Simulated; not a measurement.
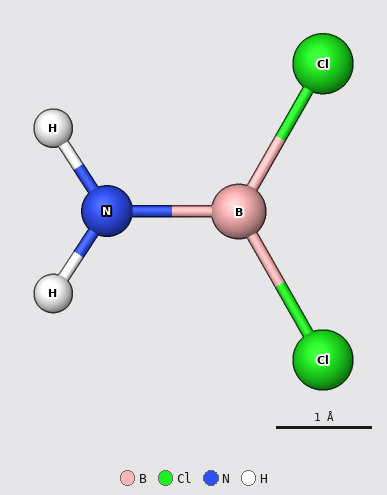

*The input geometry (ball-and-stick view, seen on its broad side).*

# Run report: BNH$_{2}$Cl$_{2}$, molecular dynamics (part 1 of 3)

BNH$_{2}$Cl$_{2}$, computed with RKS B3LYP-D4/STO-3G.

It belongs to a series of runs on one base structure; here: dynamics from the start.

**Output**
```
Engine: dft, aarch64-unknown-linux-gnu
Functional definition: B3LYP
  parameter a0 = 0.2
  parameter ax = 0.72
  parameter ac = 0.81
  exchange = (1 - a0 - ax)*slater_x + ax*b88_x + a0*exact_x
  correlation = (1 - ac)*vwn_rpa_c + ac*lyp_c
403 factors; integrals over basis functions are off by at most 1.6e-5 eV
mean field evaluation 1: about -26944.7701 eV, gradient 2.2e1 eV
mean field evaluation 2: about -26943.9716 eV, gradient 3.0e1 eV
mean field evaluation 4: about -26946.6718 eV, gradient 8.3e-1 eV
mean field evaluation 8: about -26946.6493 eV, gradient 8.3e-4 eV
mean field -26946.64927969 eV, -990.2710959338 hartree, gradient 2.6e-6 eV, S^2 0.000000; 0 other end points of the search recorded, 0 dependent functions left out
the calculation of the forces begins
reference -26946.64945130 eV, -990.2711022403 hartree; 24, 24 occupied and 6, 6 virtual orbitals, 403 factors
md step     0: t =     0.00 fs  T =   100.0 K  F+E_penalty+E_count = -26946.87341812 eV  E_kin = 0.051704 eV  conserved = -26946.82171412 eV  (19 SCF iters)
these checks for a lower state are left out or cut short: starts, cluster_reference, orbital_swaps, neighbouring_geometries, increment
403 factors; integrals over basis functions are off by at most 1.6e-5 eV
mean field evaluation 16: about -26946.6481 eV, gradient 2.5e-4 eV
mean field -26946.64813250 eV, -990.2710537754 hartree, gradient 1.7e-5 eV, S^2 0.000000; 0 other end points of the search recorded, 0 dependent functions left out
the calculation of the forces begins
reference -26946.64830407 eV, -990.2710600804 hartree; 24, 24 occupied and 6, 6 virtual orbitals, 403 factors
md step     1: t =     0.50 fs  T =    98.0 K  F+E_penalty+E_count = -26946.87237419 eV  E_kin = 0.050675 eV  conserved = -26946.82169933 eV  (19 SCF iters)
[... from here on the SCF iterations and repeated set-up lines of each step are left out, up to the last step ...]
md step     2: t =     1.00 fs  T =    92.4 K  F+E_penalty+E_count = -26946.86947456 eV  E_kin = 0.047762 eV  conserved = -26946.82171297 eV  (19 SCF iters)
md step     3: t =     1.50 fs  T =    84.4 K  F+E_penalty+E_count = -26946.86534310 eV  E_kin = 0.043624 eV  conserved = -26946.82171930 eV  (19 SCF iters)
md step     4: t =     2.00 fs  T =    75.6 K  F+E_penalty+E_count = -26946.86082467 eV  E_kin = 0.039110 eV  conserved = -26946.82171493 eV  (19 SCF iters)
md step     5: t =     2.50 fs  T =    67.8 K  F+E_penalty+E_count = -26946.85676909 eV  E_kin = 0.035055 eV  conserved = -26946.82171455 eV  (19 SCF iters)
md step     6: t =     3.00 fs  T =    62.1 K  F+E_penalty+E_count = -26946.85381245 eV  E_kin = 0.032096 eV  conserved = -26946.82171673 eV  (19 SCF iters)
md step     7: t =     3.50 fs  T =    59.0 K  F+E_penalty+E_count = -26946.85221711 eV  E_kin = 0.030501 eV  conserved = -26946.82171661 eV  (19 SCF iters)
md step     8: t =     4.00 fs  T =    58.3 K  F+E_penalty+E_count = -26946.85183558 eV  E_kin = 0.030119 eV  conserved = -26946.82171663 eV  (19 SCF iters)
md step     9: t =     4.50 fs  T =    58.9 K  F+E_penalty+E_count = -26946.85217362 eV  E_kin = 0.030461 eV  conserved = -26946.82171281 eV  (19 SCF iters)
md step    10: t =     5.00 fs  T =    59.6 K  F+E_penalty+E_count = -26946.85254707 eV  E_kin = 0.030830 eV  conserved = -26946.82171709 eV  (19 SCF iters)
md step    11: t =     5.50 fs  T =    59.1 K  F+E_penalty+E_count = -26946.85229893 eV  E_kin = 0.030582 eV  conserved = -26946.82171742 eV  (19 SCF iters)
md step    12: t =     6.00 fs  T =    56.6 K  F+E_penalty+E_count = -26946.85099141 eV  E_kin = 0.029281 eV  conserved = -26946.82171066 eV  (19 SCF iters)
md step    13: t =     6.50 fs  T =    51.9 K  F+E_penalty+E_count = -26946.84854126 eV  E_kin = 0.026824 eV  conserved = -26946.82171709 eV  (19 SCF iters)
md step    14: t =     7.00 fs  T =    45.5 K  F+E_penalty+E_count = -26946.84525492 eV  E_kin = 0.023537 eV  conserved = -26946.82171767 eV  (19 SCF iters)
md step    15: t =     7.50 fs  T =    38.7 K  F+E_penalty+E_count = -26946.84174658 eV  E_kin = 0.020034 eV  conserved = -26946.82171238 eV  (19 SCF iters)
md step    16: t =     8.00 fs  T =    33.0 K  F+E_penalty+E_count = -26946.83876889 eV  E_kin = 0.017052 eV  conserved = -26946.82171689 eV  (19 SCF iters)
md step    17: t =     8.50 fs  T =    29.5 K  F+E_penalty+E_count = -26946.83698060 eV  E_kin = 0.015263 eV  conserved = -26946.82171719 eV  (19 SCF iters)
md step    18: t =     9.00 fs  T =    29.1 K  F+E_penalty+E_count = -26946.83674030 eV  E_kin = 0.015024 eV  conserved = -26946.82171613 eV  (18 SCF iters)
md step    19: t =     9.50 fs  T =    31.5 K  F+E_penalty+E_count = -26946.83798723 eV  E_kin = 0.016272 eV  conserved = -26946.82171529 eV  (19 SCF iters)
md step    20: t =    10.00 fs  T =    35.8 K  F+E_penalty+E_count = -26946.84023198 eV  E_kin = 0.018517 eV  conserved = -26946.82171517 eV  (20 SCF iters)
md step    21: t =    10.50 fs  T =    40.6 K  F+E_penalty+E_count = -26946.84269483 eV  E_kin = 0.020976 eV  conserved = -26946.82171861 eV  (19 SCF iters)
md step    22: t =    11.00 fs  T =    44.1 K  F+E_penalty+E_count = -26946.84453076 eV  E_kin = 0.022818 eV  conserved = -26946.82171299 eV  (19 SCF iters)
md step    23: t =    11.50 fs  T =    45.2 K  F+E_penalty+E_count = -26946.84506499 eV  E_kin = 0.023352 eV  conserved = -26946.82171323 eV  (19 SCF iters)
md step    24: t =    12.00 fs  T =    43.1 K  F+E_penalty+E_count = -26946.84399005 eV  E_kin = 0.022271 eV  conserved = -26946.82171923 eV  (19 SCF iters)
md step    25: t =    12.50 fs  T =    38.2 K  F+E_penalty+E_count = -26946.84144849 eV  E_kin = 0.019736 eV  conserved = -26946.82171286 eV  (19 SCF iters)
md step    26: t =    13.00 fs  T =    31.5 K  F+E_penalty+E_count = -26946.83799254 eV  E_kin = 0.016279 eV  conserved = -26946.82171380 eV  (19 SCF iters)
md step    27: t =    13.50 fs  T =    24.6 K  F+E_penalty+E_count = -26946.83443225 eV  E_kin = 0.012714 eV  conserved = -26946.82171842 eV  (18 SCF iters)
md step    28: t =    14.00 fs  T =    19.1 K  F+E_penalty+E_count = -26946.83161061 eV  E_kin = 0.009895 eV  conserved = -26946.82171513 eV  (18 SCF iters)
md step    29: t =    14.50 fs  T =    16.4 K  F+E_penalty+E_count = -26946.83018731 eV  E_kin = 0.008472 eV  conserved = -26946.82171557 eV  (19 SCF iters)
md step    30: t =    15.00 fs  T =    16.9 K  F+E_penalty+E_count = -26946.83046614 eV  E_kin = 0.008751 eV  conserved = -26946.82171549 eV  (16 SCF iters)
md step    31: t =    15.50 fs  T =    20.5 K  F+E_penalty+E_count = -26946.83232290 eV  E_kin = 0.010606 eV  conserved = -26946.82171711 eV  (16 SCF iters)
md step    32: t =    16.00 fs  T =    26.2 K  F+E_penalty+E_count = -26946.83526417 eV  E_kin = 0.013548 eV  conserved = -26946.82171631 eV  (16 SCF iters)
md step    33: t =    16.50 fs  T =    32.6 K  F+E_penalty+E_count = -26946.83856593 eV  E_kin = 0.016854 eV  conserved = -26946.82171178 eV  (19 SCF iters)
md step    34: t =    17.00 fs  T =    38.2 K  F+E_penalty+E_count = -26946.84147405 eV  E_kin = 0.019756 eV  conserved = -26946.82171779 eV  (19 SCF iters)
md step    35: t =    17.50 fs  T =    42.0 K  F+E_penalty+E_count = -26946.84341210 eV  E_kin = 0.021696 eV  conserved = -26946.82171635 eV  (19 SCF iters)
md step    36: t =    18.00 fs  T =    43.4 K  F+E_penalty+E_count = -26946.84412712 eV  E_kin = 0.022416 eV  conserved = -26946.82171073 eV  (19 SCF iters)
md step    37: t =    18.50 fs  T =    42.6 K  F+E_penalty+E_count = -26946.84375560 eV  E_kin = 0.022038 eV  conserved = -26946.82171776 eV  (19 SCF iters)
md step    38: t =    19.00 fs  T =    40.7 K  F+E_penalty+E_count = -26946.84277730 eV  E_kin = 0.021061 eV  conserved = -26946.82171664 eV  (19 SCF iters)
md step    39: t =    19.50 fs  T =    39.0 K  F+E_penalty+E_count = -26946.84187406 eV  E_kin = 0.020161 eV  conserved = -26946.82171335 eV  (19 SCF iters)
md step    40: t =    20.00 fs  T =    38.7 K  F+E_penalty+E_count = -26946.84172991 eV  E_kin = 0.020013 eV  conserved = -26946.82171678 eV  (19 SCF iters)
md step    41: t =    20.50 fs  T =    40.8 K  F+E_penalty+E_count = -26946.84280918 eV  E_kin = 0.021093 eV  conserved = -26946.82171647 eV  (19 SCF iters)
md step    42: t =    21.00 fs  T =    45.4 K  F+E_penalty+E_count = -26946.84520742 eV  E_kin = 0.023490 eV  conserved = -26946.82171704 eV  (20 SCF iters)
md step    43: t =    21.50 fs  T =    52.0 K  F+E_penalty+E_count = -26946.84860865 eV  E_kin = 0.026894 eV  conserved = -26946.82171416 eV  (19 SCF iters)
md step    44: t =    22.00 fs  T =    59.3 K  F+E_penalty+E_count = -26946.85235748 eV  E_kin = 0.030643 eV  conserved = -26946.82171496 eV  (19 SCF iters)
md step    45: t =    22.50 fs  T =    65.6 K  F+E_penalty+E_count = -26946.85565624 eV  E_kin = 0.033937 eV  conserved = -26946.82171895 eV  (19 SCF iters)
md step    46: t =    23.00 fs  T =    69.8 K  F+E_penalty+E_count = -26946.85780040 eV  E_kin = 0.036089 eV  conserved = -26946.82171167 eV  (19 SCF iters)
md step    47: t =    23.50 fs  T =    70.9 K  F+E_penalty+E_count = -26946.85838527 eV  E_kin = 0.036671 eV  conserved = -26946.82171389 eV  (19 SCF iters)
md step    48: t =    24.00 fs  T =    69.1 K  F+E_penalty+E_count = -26946.85743309 eV  E_kin = 0.035714 eV  conserved = -26946.82171930 eV  (18 SCF iters)
md step    49: t =    24.50 fs  T =    65.1 K  F+E_penalty+E_count = -26946.85538619 eV  E_kin = 0.033674 eV  conserved = -26946.82171250 eV  (18 SCF iters)
md step    50: t =    25.00 fs  T =    60.5 K  F+E_penalty+E_count = -26946.85298674 eV  E_kin = 0.031272 eV  conserved = -26946.82171484 eV  (18 SCF iters)
md step    51: t =    25.50 fs  T =    56.8 K  F+E_penalty+E_count = -26946.85106528 eV  E_kin = 0.029347 eV  conserved = -26946.82171806 eV  (19 SCF iters)
md step    52: t =    26.00 fs  T =    55.3 K  F+E_penalty+E_count = -26946.85030300 eV  E_kin = 0.028588 eV  conserved = -26946.82171549 eV  (19 SCF iters)
md step    53: t =    26.50 fs  T =    56.7 K  F+E_penalty+E_count = -26946.85105248 eV  E_kin = 0.029337 eV  conserved = -26946.82171578 eV  (19 SCF iters)
md step    54: t =    27.00 fs  T =    61.0 K  F+E_penalty+E_count = -26946.85323733 eV  E_kin = 0.031523 eV  conserved = -26946.82171472 eV  (19 SCF iters)
md step    55: t =    27.50 fs  T =    67.0 K  F+E_penalty+E_count = -26946.85637785 eV  E_kin = 0.034660 eV  conserved = -26946.82171780 eV  (19 SCF iters)
md step    56: t =    28.00 fs  T =    73.5 K  F+E_penalty+E_count = -26946.85973533 eV  E_kin = 0.038020 eV  conserved = -26946.82171558 eV  (19 SCF iters)
md step    57: t =    28.50 fs  T =    78.9 K  F+E_penalty+E_count = -26946.86250366 eV  E_kin = 0.040792 eV  conserved = -26946.82171138 eV  (19 SCF iters)
md step    58: t =    29.00 fs  T =    81.8 K  F+E_penalty+E_count = -26946.86402126 eV  E_kin = 0.042303 eV  conserved = -26946.82171864 eV  (19 SCF iters)
md step    59: t =    29.50 fs  T =    81.7 K  F+E_penalty+E_count = -26946.86393975 eV  E_kin = 0.042224 eV  conserved = -26946.82171552 eV  (19 SCF iters)
md step    60: t =    30.00 fs  T =    78.5 K  F+E_penalty+E_count = -26946.86230042 eV  E_kin = 0.040589 eV  conserved = -26946.82171110 eV  (19 SCF iters)
md step    61: t =    30.50 fs  T =    73.1 K  F+E_penalty+E_count = -26946.85951587 eV  E_kin = 0.037797 eV  conserved = -26946.82171839 eV  (19 SCF iters)
md step    62: t =    31.00 fs  T =    66.8 K  F+E_penalty+E_count = -26946.85624446 eV  E_kin = 0.034528 eV  conserved = -26946.82171620 eV  (19 SCF iters)
md step    63: t =    31.50 fs  T =    60.9 K  F+E_penalty+E_count = -26946.85320577 eV  E_kin = 0.031492 eV  conserved = -26946.82171396 eV  (19 SCF iters)
md step    64: t =    32.00 fs  T =    56.6 K  F+E_penalty+E_count = -26946.85097779 eV  E_kin = 0.029261 eV  conserved = -26946.82171670 eV  (20 SCF iters)
md step    65: t =    32.50 fs  T =    54.4 K  F+E_penalty+E_count = -26946.84982405 eV  E_kin = 0.028107 eV  conserved = -26946.82171664 eV  (19 SCF iters)
md step    66: t =    33.00 fs  T =    54.0 K  F+E_penalty+E_count = -26946.84963148 eV  E_kin = 0.027915 eV  conserved = -26946.82171696 eV  (19 SCF iters)
md step    67: t =    33.50 fs  T =    54.6 K  F+E_penalty+E_count = -26946.84995497 eV  E_kin = 0.028242 eV  conserved = -26946.82171333 eV  (19 SCF iters)
md step    68: t =    34.00 fs  T =    55.0 K  F+E_penalty+E_count = -26946.85015870 eV  E_kin = 0.028443 eV  conserved = -26946.82171580 eV  (19 SCF iters)
md step    69: t =    34.50 fs  T =    54.0 K  F+E_penalty+E_count = -26946.84963130 eV  E_kin = 0.027913 eV  conserved = -26946.82171829 eV  (19 SCF iters)
md step    70: t =    35.00 fs  T =    50.8 K  F+E_penalty+E_count = -26946.84798345 eV  E_kin = 0.026272 eV  conserved = -26946.82171143 eV  (19 SCF iters)
md step    71: t =    35.50 fs  T =    45.4 K  F+E_penalty+E_count = -26946.84517975 eV  E_kin = 0.023464 eV  conserved = -26946.82171552 eV  (19 SCF iters)
md step    72: t =    36.00 fs  T =    38.4 K  F+E_penalty+E_count = -26946.84157077 eV  E_kin = 0.019852 eV  conserved = -26946.82171865 eV  (19 SCF iters)
md step    73: t =    36.50 fs  T =    31.1 K  F+E_penalty+E_count = -26946.83780364 eV  E_kin = 0.016091 eV  conserved = -26946.82171301 eV  (19 SCF iters)
md step    74: t =    37.00 fs  T =    25.0 K  F+E_penalty+E_count = -26946.83465314 eV  E_kin = 0.012937 eV  conserved = -26946.82171609 eV  (19 SCF iters)
md step    75: t =    37.50 fs  T =    21.4 K  F+E_penalty+E_count = -26946.83280474 eV  E_kin = 0.011087 eV  conserved = -26946.82171756 eV  (19 SCF iters)
md step    76: t =    38.00 fs  T =    21.2 K  F+E_penalty+E_count = -26946.83266218 eV  E_kin = 0.010946 eV  conserved = -26946.82171623 eV  (19 SCF iters)
md step    77: t =    38.50 fs  T =    24.2 K  F+E_penalty+E_count = -26946.83424234 eV  E_kin = 0.012527 eV  conserved = -26946.82171579 eV  (19 SCF iters)
md step    78: t =    39.00 fs  T =    29.9 K  F+E_penalty+E_count = -26946.83715947 eV  E_kin = 0.015445 eV  conserved = -26946.82171433 eV  (19 SCF iters)
md step    79: t =    39.50 fs  T =    36.8 K  F+E_penalty+E_count = -26946.84072973 eV  E_kin = 0.019012 eV  conserved = -26946.82171807 eV  (19 SCF iters)
md step    80: t =    40.00 fs  T =    43.4 K  F+E_penalty+E_count = -26946.84415147 eV  E_kin = 0.022437 eV  conserved = -26946.82171431 eV  (19 SCF iters)
md step    81: t =    40.50 fs  T =    48.3 K  F+E_penalty+E_count = -26946.84670056 eV  E_kin = 0.024989 eV  conserved = -26946.82171164 eV  (19 SCF iters)
md step    82: t =    41.00 fs  T =    50.7 K  F+E_penalty+E_count = -26946.84791062 eV  E_kin = 0.026192 eV  conserved = -26946.82171820 eV  (19 SCF iters)
md step    83: t =    41.50 fs  T =    50.2 K  F+E_penalty+E_count = -26946.84767601 eV  E_kin = 0.025962 eV  conserved = -26946.82171368 eV  (19 SCF iters)
md step    84: t =    42.00 fs  T =    47.5 K  F+E_penalty+E_count = -26946.84626224 eV  E_kin = 0.024550 eV  conserved = -26946.82171207 eV  (19 SCF iters)
md step    85: t =    42.50 fs  T =    43.5 K  F+E_penalty+E_count = -26946.84422412 eV  E_kin = 0.022507 eV  conserved = -26946.82171745 eV  (19 SCF iters)
md step    86: t =    43.00 fs  T =    39.7 K  F+E_penalty+E_count = -26946.84223868 eV  E_kin = 0.020524 eV  conserved = -26946.82171488 eV  (21 SCF iters)
md step    87: t =    43.50 fs  T =    37.1 K  F+E_penalty+E_count = -26946.84091636 eV  E_kin = 0.019202 eV  conserved = -26946.82171475 eV  (19 SCF iters)
md step    88: t =    44.00 fs  T =    36.6 K  F+E_penalty+E_count = -26946.84062445 eV  E_kin = 0.018910 eV  conserved = -26946.82171492 eV  (19 SCF iters)
md step    89: t =    44.50 fs  T =    38.0 K  F+E_penalty+E_count = -26946.84137315 eV  E_kin = 0.019657 eV  conserved = -26946.82171581 eV  (19 SCF iters)
md step    90: t =    45.00 fs  T =    40.8 K  F+E_penalty+E_count = -26946.84282495 eV  E_kin = 0.021108 eV  conserved = -26946.82171690 eV  (19 SCF iters)
md step    91: t =    45.50 fs  T =    43.9 K  F+E_penalty+E_count = -26946.84439819 eV  E_kin = 0.022687 eV  conserved = -26946.82171146 eV  (19 SCF iters)
md step    92: t =    46.00 fs  T =    45.9 K  F+E_penalty+E_count = -26946.84544730 eV  E_kin = 0.023732 eV  conserved = -26946.82171571 eV  (19 SCF iters)
md step    93: t =    46.50 fs  T =    46.0 K  F+E_penalty+E_count = -26946.84547733 eV  E_kin = 0.023760 eV  conserved = -26946.82171757 eV  (19 SCF iters)
md step    94: t =    47.00 fs  T =    43.7 K  F+E_penalty+E_count = -26946.84430567 eV  E_kin = 0.022595 eV  conserved = -26946.82171018 eV  (16 SCF iters)
md step    95: t =    47.50 fs  T =    39.5 K  F+E_penalty+E_count = -26946.84213869 eV  E_kin = 0.020423 eV  conserved = -26946.82171569 eV  (16 SCF iters)
md step    96: t =    48.00 fs  T =    34.5 K  F+E_penalty+E_count = -26946.83953066 eV  E_kin = 0.017813 eV  conserved = -26946.82171743 eV  (16 SCF iters)
md step    97: t =    48.50 fs  T =    30.0 K  F+E_penalty+E_count = -26946.83723348 eV  E_kin = 0.015521 eV  conserved = -26946.82171290 eV  (16 SCF iters)
md step    98: t =    49.00 fs  T =    27.6 K  F+E_penalty+E_count = -26946.83598938 eV  E_kin = 0.014273 eV  conserved = -26946.82171598 eV  (15 SCF iters)
md step    99: t =    49.50 fs  T =    28.2 K  F+E_penalty+E_count = -26946.83630954 eV  E_kin = 0.014593 eV  conserved = -26946.82171632 eV  (16 SCF iters)
md step   100: t =    50.00 fs  T =    32.1 K  F+E_penalty+E_count = -26946.83832192 eV  E_kin = 0.016605 eV  conserved = -26946.82171642 eV  (18 SCF iters)
md step   101: t =    50.50 fs  T =    38.7 K  F+E_penalty+E_count = -26946.84173605 eV  E_kin = 0.020021 eV  conserved = -26946.82171462 eV  (19 SCF iters)
md step   102: t =    51.00 fs  T =    46.8 K  F+E_penalty+E_count = -26946.84591011 eV  E_kin = 0.024197 eV  conserved = -26946.82171349 eV  (19 SCF iters)
md step   103: t =    51.50 fs  T =    54.8 K  F+E_penalty+E_count = -26946.85002901 eV  E_kin = 0.028310 eV  conserved = -26946.82171853 eV  (19 SCF iters)
md step   104: t =    52.00 fs  T =    61.1 K  F+E_penalty+E_count = -26946.85332328 eV  E_kin = 0.031610 eV  conserved = -26946.82171301 eV  (19 SCF iters)
md step   105: t =    52.50 fs  T =    64.9 K  F+E_penalty+E_count = -26946.85525934 eV  E_kin = 0.033548 eV  conserved = -26946.82171174 eV  (19 SCF iters)
md step   106: t =    53.00 fs  T =    65.7 K  F+E_penalty+E_count = -26946.85567209 eV  E_kin = 0.033953 eV  conserved = -26946.82171932 eV  (19 SCF iters)
md step   107: t =    53.50 fs  T =    64.0 K  F+E_penalty+E_count = -26946.85478891 eV  E_kin = 0.033075 eV  conserved = -26946.82171372 eV  (19 SCF iters)
md step   108: t =    54.00 fs  T =    60.8 K  F+E_penalty+E_count = -26946.85315806 eV  E_kin = 0.031445 eV  conserved = -26946.82171312 eV  (19 SCF iters)
md step   109: t =    54.50 fs  T =    57.6 K  F+E_penalty+E_count = -26946.85149067 eV  E_kin = 0.029773 eV  conserved = -26946.82171809 eV  (19 SCF iters)
md step   110: t =    55.00 fs  T =    55.6 K  F+E_penalty+E_count = -26946.85045512 eV  E_kin = 0.028740 eV  conserved = -26946.82171547 eV  (21 SCF iters)
md step   111: t =    55.50 fs  T =    55.7 K  F+E_penalty+E_count = -26946.85049855 eV  E_kin = 0.028783 eV  conserved = -26946.82171519 eV  (19 SCF iters)
md step   112: t =    56.00 fs  T =    58.0 K  F+E_penalty+E_count = -26946.85171827 eV  E_kin = 0.030004 eV  conserved = -26946.82171477 eV  (19 SCF iters)
md step   113: t =    56.50 fs  T =    62.1 K  F+E_penalty+E_count = -26946.85383194 eV  E_kin = 0.032115 eV  conserved = -26946.82171684 eV  (19 SCF iters)
md step   114: t =    57.00 fs  T =    66.8 K  F+E_penalty+E_count = -26946.85627190 eV  E_kin = 0.034555 eV  conserved = -26946.82171647 eV  (19 SCF iters)
md step   115: t =    57.50 fs  T =    70.9 K  F+E_penalty+E_count = -26946.85834832 eV  E_kin = 0.036637 eV  conserved = -26946.82171133 eV  (19 SCF iters)
md step   116: t =    58.00 fs  T =    73.0 K  F+E_penalty+E_count = -26946.85945277 eV  E_kin = 0.037736 eV  conserved = -26946.82171703 eV  (19 SCF iters)
md step   117: t =    58.50 fs  T =    72.6 K  F+E_penalty+E_count = -26946.85924709 eV  E_kin = 0.037530 eV  conserved = -26946.82171677 eV  (19 SCF iters)
md step   118: t =    59.00 fs  T =    69.7 K  F+E_penalty+E_count = -26946.85776596 eV  E_kin = 0.036055 eV  conserved = -26946.82171062 eV  (19 SCF iters)
```

Run time: the B3LYP-D4/STO-3G dynamics run behind this (6 atoms in its input) needed 5.1 min of wall time on one thread of Arm Neoverse V2, with a peak memory of 0.084 GiB. The command was `dft run input.yaml --threads 1 --pin off --max-ram 2048MiB --backend cpu --events-out ev --progress --plain --runs-dir out`. The host was shared, so the time is rough. The program was a development build.
